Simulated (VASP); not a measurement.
# Electron bands of MoSi₂

MoSi₂, tetragonal, space group I4/mmm (No. 139), with a = 3.203 Å and c = 7.817 Å. These bands were computed with r²SCAN in VASP (10 × 10 × 10 k-points). Zero is the Fermi level.

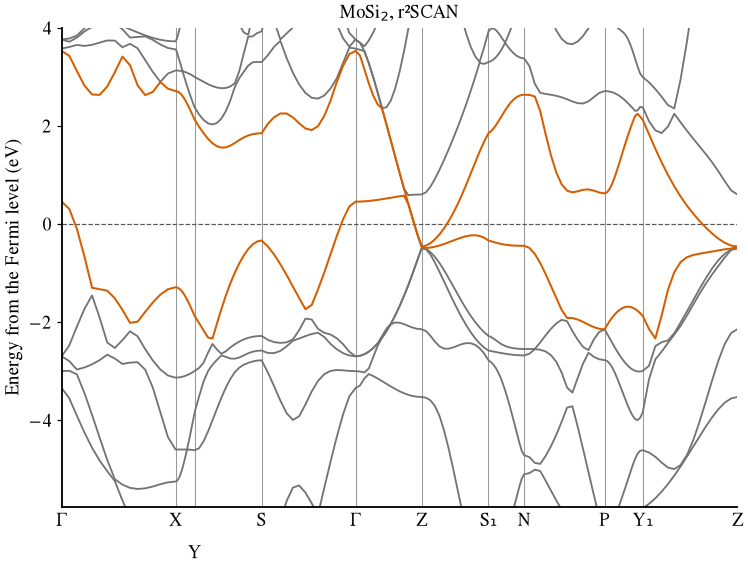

Two bands cross the Fermi level on these lines, so there is no gap. The lowest of them runs from −2.34 eV between Y and S (about 27 % of the way from Y) to 0.57 eV between Z and Γ (about 27 % of the way from Z). Another, higher up, runs from −0.47 eV at Z to 3.52 eV at Γ. The run leaves out spin–orbit coupling, which splits some of these bands by up to a few tenths of an eV.

Measured cost: 10 min on 1 MPI rank of Intel Xeon 6975P-C (Granite Rapids), shared host (VASP, SCF and bands, r2SCAN, Si2Mo, 3 atoms, k-mesh 10×10×10, cutoff 400 eV).
